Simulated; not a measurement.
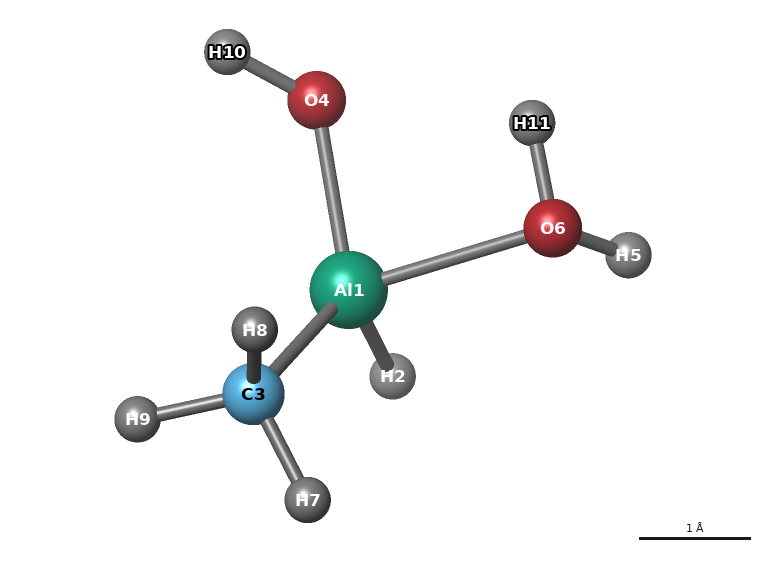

Numbered structure. Computed geometry: PBE0-D4/def2-TZVP optimisation.

Which atoms are bonded, and how long are the bonds?

| bond | length (Å) |
| --- | --- |
| Al1–H2 | 1.600 |
| Al1–C3 | 1.955 |
| Al1–O4 | 1.746 |
| Al1–O6 | 2.008 |
| C3–H7 | 1.095 |
| C3–H8 | 1.095 |
| C3–H9 | 1.095 |
| O4–H10 | 0.954 |
| H5–O6 | 0.963 |
| O6–H11 | 0.975 |

A run of the PBE0-D4/def2-TZVP calculation behind this (11 atoms in its input) needed 46 s (wall time) on 4 threads of Arm Neoverse V1. The host was shared with other jobs. The program was a development build.
